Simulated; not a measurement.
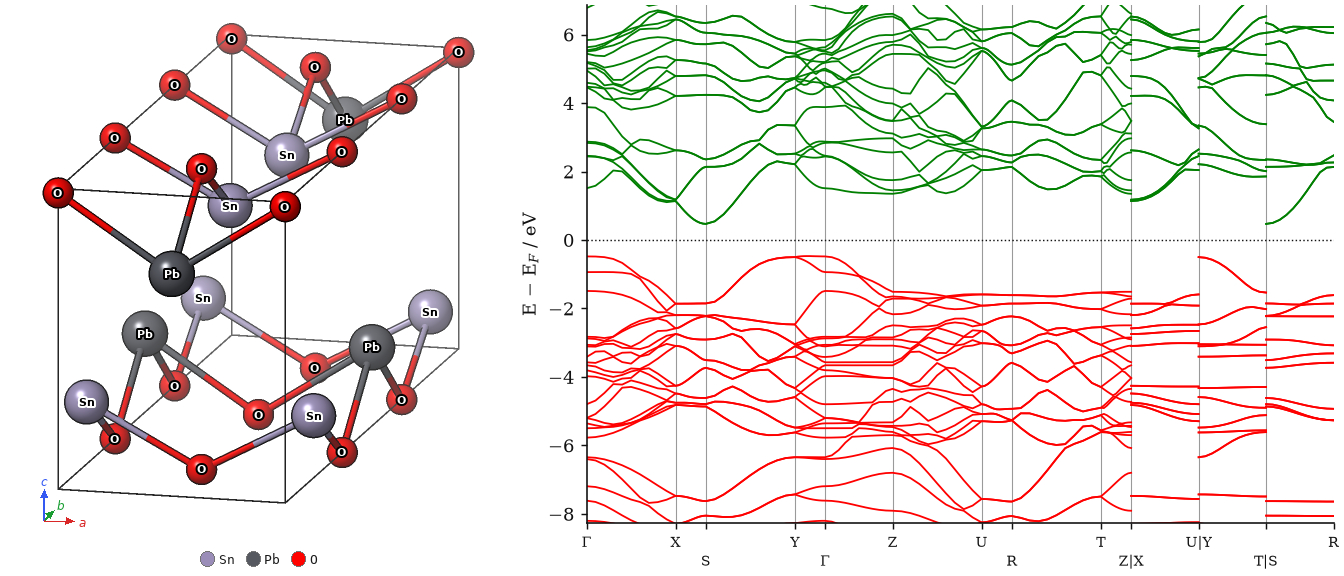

Band structure, beside the structure. Energies are counted from the Fermi level.

Calculation on Sn2PbO3, space group Pmmn, 12 atoms in the cell.

Computed with an electronic-structure code: DFT PBE, scalar-relativistic, plane waves, PAW, no spin polarisation, 8×4×6 k mesh, 420 eV cutoff.

Q: Is there a gap? Give its size, its kind and where the band edges lie.

A: A semiconductor. The gap along this path is 0.94 eV and indirect, from the valence-band top between Y and Γ to the conduction-band bottom at S; the smallest direct gap is 1.99 eV, at Γ.

Q: What are the direct gaps at R, U and X?

A: The direct gaps are 3.74 eV at R, 3.63 eV at U and 3.00 eV at X.

Q: How much do the top valence band and the lowest conduction band disperse along the path?

A: The top valence band spans 1.4 eV and the lowest conduction band 1.8 eV.

The structure is an invented one, so it need not be a known or stable phase. Spin-orbit coupling is left out, which matters for Pb.

Timing: the PBE single point behind this (12 atoms in its input) took 6.3 min on one thread of Intel Xeon Platinum 8259CL (Skylake/Cascade Lake), with a peak memory of 1.9 GiB. The host was shared with other jobs. The program was a development build.
